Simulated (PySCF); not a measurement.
**C₅H₅FO₃ (SMILES COC1=C(F)[C@H]1C(=O)O): density, localisation and related maps**

Input

```
{"job": {"kind": "uv", "xc": "PBE0", "basis": "def2-SVPD", "nstates": 6, "ntriplets": 2}, "charge": 0, "multiplicity": 1}
C      2.172602     0.080144     0.070204
O      1.456773    -1.099132     0.412231
C      0.178030    -1.099844     0.104199
C     -1.021850    -1.576301     0.142264
F     -1.898913    -2.491791     0.506814
C     -0.875431    -0.344543    -0.716467
C     -1.384148     0.967171    -0.235334
O     -1.776808     1.851647    -0.949487
O     -1.347274     1.079471     1.102353
H      3.222711    -0.147331     0.239568
H      1.868316     0.913967     0.708315
H      2.013784     0.348978    -0.976759
H     -0.892501    -0.418101    -1.802063
H     -1.715971     1.935190     1.371995
```

Run with:

```sh
OMP_NUM_THREADS=1 python probes_run.py task.json out
```

Geometry: GFN2-xTB.

The calculation used PBE0/def2-SVPD, SCF density, gas phase in PySCF.

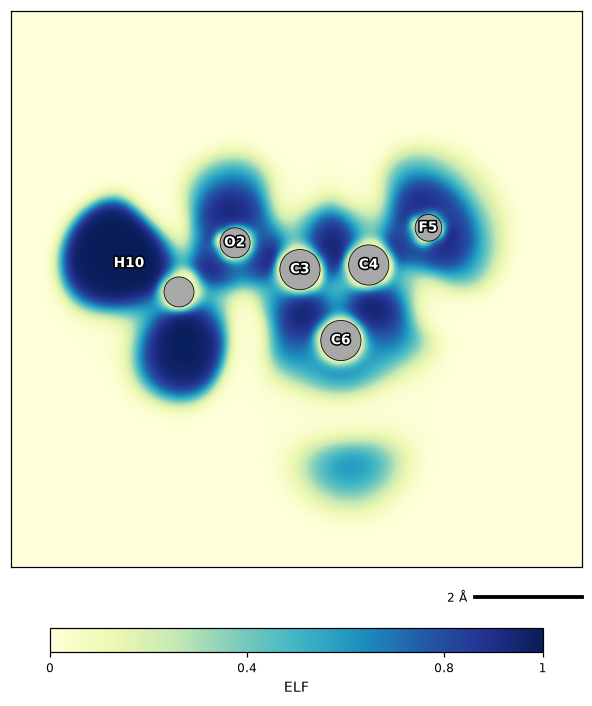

Figure 1. ELF on the plane of atoms C3, C4 and C6. Grey discs cover the atomic cores.

**What does the map show?**

- The plane passes through O, C, F and H nuclei.
- C–C (1.29 Å): the ELF peaks at about 0.85 between the atoms: a short, multiple covalent bond.
- C–F (1.32 Å): the ELF peaks at about 0.85 between the atoms, as expected for a shared but strongly polarised pair.
- C–O (1.32 Å): the ELF peaks at about 0.90 between the atoms: a polar covalent bond.
- C–C (1.51 Å): the ELF peaks at about 0.80 between the atoms: a covalent bond.
- The ELF also peaks beside F5 and O2, away from the bonds: lone-pair regions.

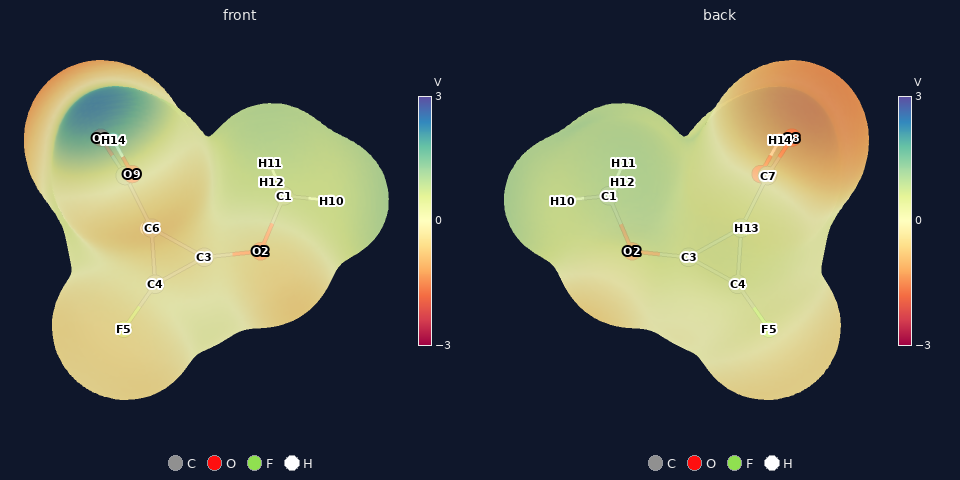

Figure 2. The electrostatic potential painted on the density surface at 0.001 e/bohr³, seen from the front and from behind; red is negative and blue positive.

**Which sites attract a positive test charge, and which a negative one?**

A positive charge is drawn to the negative regions and a negative charge to the positive ones. The most negative region (about −1.5 V, or −35 kcal/mol for a unit charge) lies over O8, the most positive (about +2.2 V, or +51 kcal/mol for a unit charge) over H14. O8 is a likely acceptor of a hydrogen bond.

**How polar is the molecule by this calculation?**

Its dipole moment is 2.69 D.

The TDDFT PBE0/def2-SVPD run behind this (14 atoms in its input) needed 52 s of wall time on one thread of Intel Xeon Platinum 8488C, with a peak memory of 0.89 GiB. The host was shared, so the time is rough.
